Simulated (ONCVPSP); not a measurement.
## Run report: Tc, pseudopotential generation

- system: technetium (Tc, Z = 43), core [Ar] 3d10, reference valence 4s2 4p6 4d4 (an ion of charge +3), valence charge 15.
- method: ONCV potential, PBEsol, scalar-relativistic, made with ONCVPSP 4.0.1

## Input
```
# ATOM AND REFERENCE CONFIGURATION
# atsym  z   nc   nv     iexc    psfile
  Tc 43.00    6    3  -116133      upf
#
#   n    l    f
    1    0    2.00
    2    0    2.00
    2    1    6.00
    3    0    2.00
    3    1    6.00
    3    2   10.00
    4    0    2.00
    4    1    6.00
    4    2    4.00
#
# PSEUDOPOTENTIAL AND OPTIMIZATION
# lmax
    2
#
#   l,   rc,      ep,       ncon, nbas, qcut
    0    1.40    0.00    4    7    8.00
    1    1.35    0.00    5    9    5.30
    2    2.15    0.00    3    8    8.00
#
# LOCAL POTENTIAL
# lloc, lpopt,  rc(5),   dvloc0
    4    5    1.25    4.00
#
# VANDERBILT-KLEINMAN-BYLANDER PROJECTORs
# l, nproj, debl
    0    1    2.20
    1    2    3.20
    2    2    0.70
#
# MODEL CORE CHARGE
# icmod, fcfact, rcfact
    1    0.30    0.00
#
# LOG DERIVATIVE ANALYSIS
# epsh1, epsh2, depsh
   -5.00    5.00    0.04
#
# OUTPUT GRID
# rlmax, drl
    6.00    0.01
#
# TEST CONFIGURATIONS
# ncnf
    4
# nvcnf
#   n    l    f
    4
    4    0    2.00
    4    1    6.00
    4    2    5.00
    5    0    2.00
#
    4
    4    0    2.00
    4    1    6.00
    4    2    5.00
    5    0    1.00
#
    3
    4    0    2.00
    4    1    6.00
    4    2    5.00
#
    5
    4    0    2.00
    4    1    6.00
    4    2    5.00
    5    0    1.00
    5    1    1.00
#
```

Hardware: 1 CPU thread, shared host.

Launched with:
```bash
oncvpsp.x < Tc.dat > Tc.out
```

## Output (extracts)
```
ONCVPSP  (Optimized Norm-Conservinng Vanderbilt PSeudopotential)
scalar-relativistic version 4.0.1

#   n    l    f        energy (Ha)
    1    0    2.00    -7.6758333E+02
    2    0    2.00    -1.1049624E+02
    2    1    6.00    -9.9032005E+01
    3    0    2.00    -2.0173189E+01
    3    1    6.00    -1.6410610E+01
    3    2   10.00    -1.0317481E+01
    4    0    2.00    -3.8068093E+00
    4    1    6.00    -2.7680917E+00
    4    2    4.00    -1.2911236E+00

Reference configufation results
  iterations    24
  all-electron total energy (Ha)   -4.28144219D+03

Begin loop to  construct optimized pseudo wave functions
and semi-local pseudopoentials for all angular momenta

Calculating optimized projector #   1

 for l=   0

    Fraction of norm inside rc  0.843008
    Optimizing pswf for qcut=   8.00 a_B^-1,  ecut=  32.00 Ha
    Residual kinetic energy error=  3.75D-05 Ha

    Energy error per electron        Cutoff
         Ha          eV             Ha
         0.01000     0.27211       20.86
         0.00100     0.02721       25.83
         0.00010     0.00272       30.21
         0.00001     0.00027       56.97

   Wellstate for l =  1  n =  6
     eigenvalue =   0.4319
     asymptotic potential =   0.9319
     half-point radius =  2.7100

Calculating optimized projector #   1

 for l=   1

    Fraction of norm inside rc  0.716293
    Optimizing pswf for qcut=   5.29 a_B^-1,  ecut=  14.00 Ha
    Residual kinetic energy error=  9.35D-03 Ha

    Energy error per electron        Cutoff
         Ha          eV             Ha
         0.01000     0.27211       12.17
         0.00100     0.02721      114.80
         0.00010     0.00272      141.62
         0.00001     0.00027      156.53

Calculating optimized projector #   2

 for l=   1

    Fraction of norm inside rc  0.028332
    Optimizing pswf for qcut=   5.29 a_B^-1,  ecut=  14.00 Ha
    Residual kinetic energy error=  1.34D-03 Ha

    Energy error per electron        Cutoff
         Ha          eV             Ha
         0.01000     0.27211        8.64
         0.00100     0.02721       18.68
         0.00010     0.00272       48.77
         0.00001     0.00027      121.25

WARNING wellstate: negative energy specified for n= 5 l=  2
WARNING scattering state with energy  0.25000000
WARNING will be used for the first projector

   Wellstate for l =  2  n =  6
     eigenvalue =   0.2500
     asymptotic potential =   0.7500
     half-point radius =  4.7808

Calculating optimized projector #   1

 for l=   2

    Fraction of norm inside rc  0.856325
    Optimizing pswf for qcut=   7.99 a_B^-1,  ecut=  31.95 Ha
    Residual kinetic energy error=  9.07D-09 Ha

    Energy error per electron        Cutoff
         Ha          eV             Ha
         0.01000     0.27211       15.24
         0.00100     0.02721       19.35
         0.00010     0.00272       22.83
         0.00001     0.00027       25.69

Calculating optimized projector #   2

 for l=   2

    Fraction of norm inside rc  0.078714
    Optimizing pswf for qcut=   7.99 a_B^-1,  ecut=  31.95 Ha
    Residual kinetic energy error=  1.99D-08 Ha

    Energy error per electron        Cutoff
         Ha          eV             Ha
         0.01000     0.27211       13.45
         0.00100     0.02721       18.44
         0.00010     0.00272       22.43
         0.00001     0.00027       25.69

Construct Vanderbilt / Kleinmman-Bylander projectors

B matrix Hermiticity error, ll=   1
   1   2   -2.7410E-04

  Orthonormal projector coefficients -4.6673E+01  4.0522E+00

B matrix Hermiticity error, ll=   2
   1   2   -1.0131E-04

  Orthonormal projector coefficients -6.3472E-01 -1.7340E-01

Model core correction analysis
  based on d2Exc/dn_idn_j

d2excae - all-electron derivatives

   -3.431559D-02   -3.094111D-02   -2.069292D-02
   -3.094688D-02   -2.932858D-02   -2.189616D-02
   -2.075172D-02   -2.198745D-02   -2.151939D-02

d2excps - pseudofunction derivatives with no core correction

   -4.045691D-02   -3.566636D-02   -2.278917D-02
   -3.567240D-02   -3.284473D-02   -2.350242D-02
   -2.284821D-02   -2.359369D-02   -2.276905D-02

rms 2nd derivative error    3.499984E-03

Polynomial model core charge

d2excps - pseudofunction derivatives with core correction

   -3.400351D-02   -3.065968D-02   -2.115676D-02
   -3.066543D-02   -2.898516D-02   -2.232725D-02
   -2.121554D-02   -2.241842D-02   -2.241465D-02

rms 2nd derivative error    4.686979E-04

Pseudoatom total energy  -78.730414

Diagnostic tests using Vanderbilt-Kleinman-Bylander pseudopotentials
  1 or more projectors used as specified by nproj input data

   l    rcore       rmatch      e in        delta e   norm test  slope test

   0   1.4033042   1.4459116  -3.8068093  -0.0000104   0.9999937   1.0000038

   1   1.3538294   1.3949346  -2.7680917  -0.0001375   1.0005130   1.0004593
   1   1.3538294   1.3949346   0.4319083  -0.0013107   0.9982417   0.9982417

   2   2.1587704   2.2243153  -1.2911236  -0.0000050   1.0000753   1.0000822
   2   2.1587704   2.2243153   0.2500000   0.0000120   1.0001591   1.0001591

 Testing for bound ghosts
   n   l    E NL Schr. Eq   E Basis Diag.   E Cutoff

   1   0       -3.806820       -3.806811     64.75

   2   1       -2.768229       -2.768110    215.63

   3   2       -1.291129       -1.291107     74.14

 Testing for highly-localized positive-energy ghosts
       l    <radius>/rc     E Basis Diag.   E Cutoff

       0        0.995858       12.482011     64.75  WARNING - GHOST(+)

       1        0.758468        3.180286    215.63  WARNING - GHOST(+)

Test configuration 0

   n   l     f        eae           eps        diff
   1   0  2.0000 -767.58333237
   2   0  2.0000 -110.49624298
   2   1  6.0000  -99.03200494
   3   0  2.0000  -20.17318862
   3   1  6.0000  -16.41060957
   3   2 10.0000  -10.31748079
   4   0  2.0000   -3.80680930   -3.80681968   -1.04D-05
   4   1  6.0000   -2.76809172   -2.76822920   -1.37D-04
   4   2  4.0000   -1.29112360   -1.29112861   -5.01D-06

    Total energies and differences
      AE_ref= -4.28144219D+03  AE_tst= -4.28144219D+03  dif=  0.00D+00
      PS_ref= -7.87304141D+01  PS_tst= -7.87304141D+01  dif=  4.26D-14
      PSP excitation error= -4.26D-14

Test configuration 1

   n   l     f        eae           eps        diff
   1   0  2.0000 -766.44335260
   2   0  2.0000 -109.35741242
   2   1  6.0000  -97.89309351
   3   0  2.0000  -19.03907453
   3   1  6.0000  -15.27656580
   3   2 10.0000   -9.18308185
   4   0  2.0000   -2.69432318   -2.69556550   -1.24D-03
   4   1  6.0000   -1.66476089   -1.66602447   -1.26D-03
   4   2  5.0000   -0.24514191   -0.24643245   -1.29D-03
   5   0  2.0000   -0.18674847   -0.18612307    6.25D-04

    Total energies and differences
      AE_ref= -4.28144219D+03  AE_tst= -4.28334315D+03  dif= -1.90D+00
      PS_ref= -7.87304141D+01  PS_tst= -8.06295135D+01  dif= -1.90D+00
      PSP excitation error= -1.86D-03

Test configuration 2

   n   l     f        eae           eps        diff
   1   0  2.0000 -766.72302414
   2   0  2.0000 -109.63392565
   2   1  6.0000  -98.16980861
   3   0  2.0000  -19.31625936
   3   1  6.0000  -15.55373531
   3   2 10.0000   -9.46001777
   4   0  2.0000   -2.97282263   -2.97392385   -1.10D-03
   4   1  6.0000   -1.94378563   -1.94479330   -1.01D-03
   4   2  5.0000   -0.51876032   -0.51970357   -9.43D-04
   5   0  1.0000   -0.42007012   -0.41890059    1.17D-03

    Total energies and differences
      AE_ref= -4.28144219D+03  AE_tst= -4.28304194D+03  dif= -1.60D+00
      PS_ref= -7.87304141D+01  PS_tst= -8.03291413D+01  dif= -1.60D+00
      PSP excitation error= -1.02D-03

Test configuration 3

   n   l     f        eae           eps        diff
   1   0  2.0000 -767.04442633
   2   0  2.0000 -109.95079525
   2   1  6.0000  -98.48696843
   3   0  2.0000  -19.63370695
   3   1  6.0000  -15.87115593
   3   2 10.0000   -9.77713789
   4   0  2.0000   -3.29052546   -3.29148815   -9.63D-04
   4   1  6.0000   -2.26147630   -2.26220132   -7.25D-04
   4   2  5.0000   -0.82656679   -0.82708734   -5.21D-04

    Total energies and differences
      AE_ref= -4.28144219D+03  AE_tst= -4.28249655D+03  dif= -1.05D+00
      PS_ref= -7.87304141D+01  PS_tst= -7.97851679D+01  dif= -1.05D+00
      PSP excitation error=  3.98D-04

Test configuration 4

   n   l     f        eae           eps        diff
   1   0  2.0000 -766.49713647
   2   0  2.0000 -109.40979613
   2   1  6.0000  -97.94549679
   3   0  2.0000  -19.09210851
   3   1  6.0000  -15.32957973
   3   2 10.0000   -9.23597000
   4   0  2.0000   -2.74824300   -2.74897412   -7.31D-04
   4   1  6.0000   -1.71878055   -1.71947990   -6.99D-04
   4   2  5.0000   -0.29540988   -0.29614966   -7.40D-04
   5   0  1.0000   -0.22053128   -0.21946233    1.07D-03
   5   1  1.0000   -0.07727410   -0.07745715   -1.83D-04

    Total energies and differences
      AE_ref= -4.28144219D+03  AE_tst= -4.28320343D+03  dif= -1.76D+00
      PS_ref= -7.87304141D+01  PS_tst= -8.04909365D+01  dif= -1.76D+00
      PSP excitation error= -7.16D-04
```

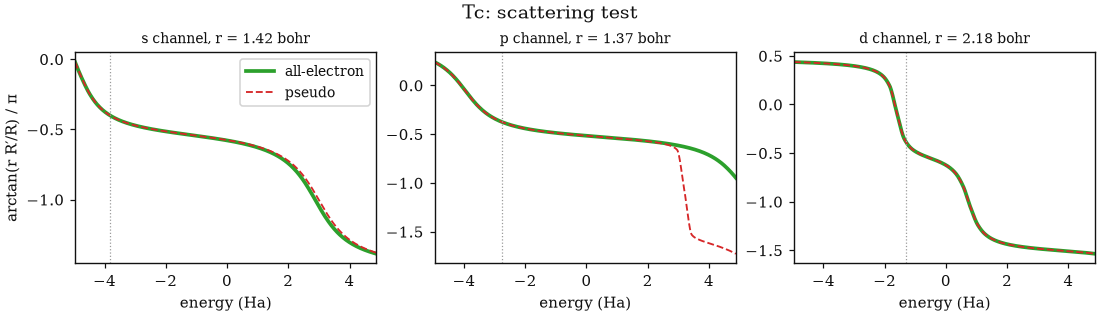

Unwrapped phase arctan(r R′/R) in units of π against energy, all-electron (solid) and pseudo (dashed); the pseudo phase is matched to the all-electron one at the reference energy. Here R(r) is the radial function. The dotted line marks the reference energy of the channel. Not drawn: f: not judged.

- Range over which the phases agree within 0.05 rad: s: up to about 1.9 Ha; p: up to about 2.7 Ha; d: over the whole range drawn.
- Poles, where the radial function vanishes at the test radius: s: all-electron at -2.4 Ha, pseudo at -2.4 Ha; p: all-electron at -0.6 Ha, pseudo at -0.6 and 3.4 Ha; d: all-electron at -0.9 and 3.6 Ha, pseudo at -0.9 and 3.6 Ha.

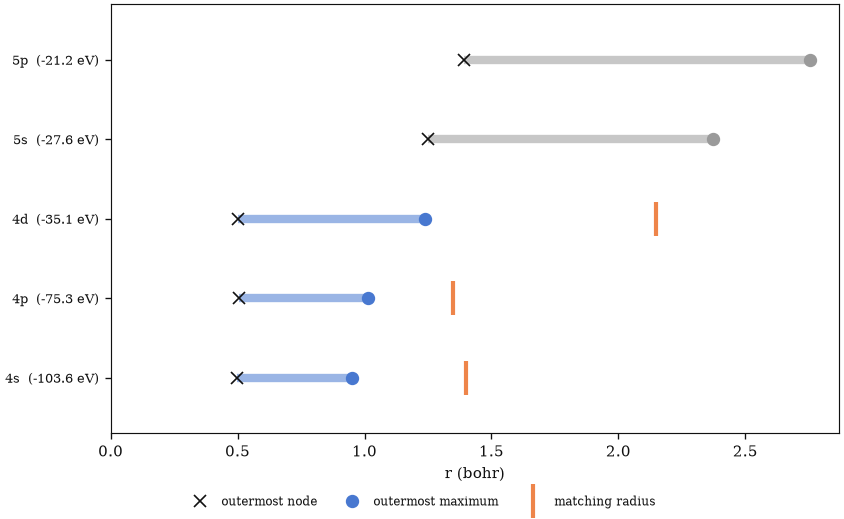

Outer shells of the all-electron reference atom: each bar runs from the outermost node (or the nucleus) to the outermost maximum of u(r); the tick is the radius chosen for the pseudo-wave. Shells without a tick have no pseudo-wave of their own. Levels, nodes and maxima are from ld1.x, scalar-relativistic.

- Radii against the shells: 4s: 1.40 bohr, outside the maximum; 4p: 1.35 bohr, outside the maximum; 4d: 2.15 bohr, outside the maximum.

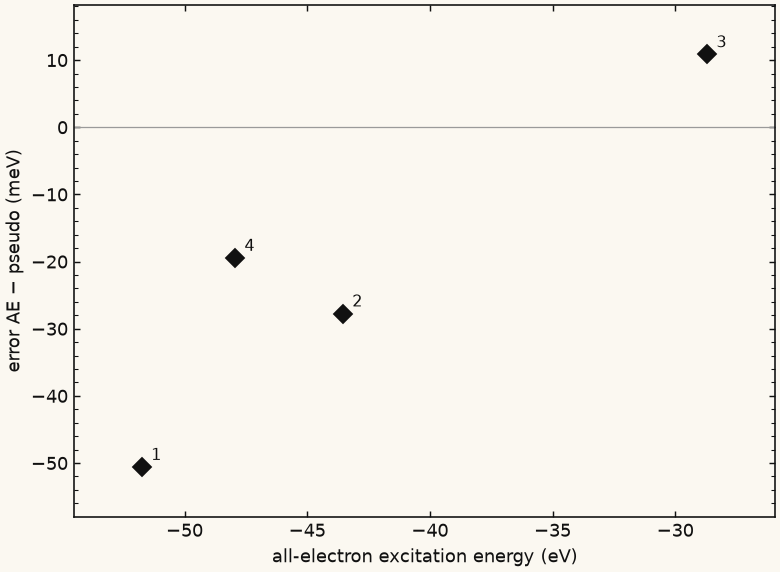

Errors, all-electron minus pseudo, of the energies of valence configurations relative to the unpolarised reference 4s2 4p6 4d4. Points: 1 = 4s2 4p6 4d5 5s2; 2 = 4s2 4p6 4d5 5s1; 3 = 4s2 4p6 4d5; 4 = 4s2 4p6 4d5 5s1 5p1.

- Worst configuration: 4s2 4p6 4d5 5s2 (neutral): the error is -51 meV on an all-electron energy of -51.73 eV relative to the reference, or 0.098 %.
- Configurations within 10 meV and within 50 meV: 0 and 3 of 4.
- Errors in meV: 4s2 4p6 4d5 5s2: -51; 4s2 4p6 4d5 5s1: -28; 4s2 4p6 4d5: +11; 4s2 4p6 4d5 5s1 5p1: -19.

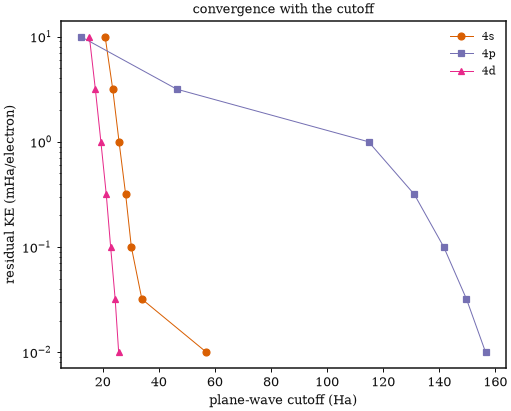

Residual kinetic energy of the pseudo-waves (the first of each channel, and further valence shells) beyond the plane-wave cutoff, as the generator prints it.

- Cutoffs for 1 mHa per electron: 4p: 115 Ha; 4s: 26 Ha; 4d: 19 Ha.
- Cutoffs for the occupied states: 115 Ha for 1 mHa and 142 Ha for 0.1 mHa per electron. The first is set by 4p.
- Hardest wave at 1 mHa per electron: 4p, with rc = 1.35 bohr and qcut = 5.3 1/bohr. The optimisation minimises, but can't always remove, the kinetic energy above qcut²/2 = 14.0 Ha, and a larger rc would as a rule soften the wave at some cost in transferability.

## Key numbers

- outcome: generated, with a spurious state above the valence levels
- cutoffs needed: 115 Ha and 142 Ha (the cutoffs at which the residual kinetic energy of the hardest occupied pseudo-wave falls to 1 and 0.1 mHa per electron)
- ghost test: no bound ghost flagged; GHOST(+) flagged for p at 86.5 eV (flags above 300 eV left out)
- largest excitation error: -51 meV (all-electron minus pseudo) for 4s2 4p6 4d5 5s2, out of 4 test configurations
- rms error of d²Exc/dni dnj: 3.50 mHa without and 0.47 mHa with the model core
- clearest signs, in the scattering phases, of states that the all-electron atom lacks: p near 3.2 Ha
- range over which the phases arctan(r R′/R) at the test radius agree within 0.05 rad (a looser test near the poles than one of phase shifts): s: up to about 1.9 Ha; p: up to about 2.7 Ha; d: over the whole range computed; f: not judged, local potential alone
- wall time: 4 s

## Remarks

The scattering phases show a p state near 3.2 Ha, 5.9 Ha above the channel's reference energy, that the all-electron atom lacks; it spoils states at that energy. Warnings of the program, in the generation or the tests: wellstate: negative energy specified for n= 5 l= 2.
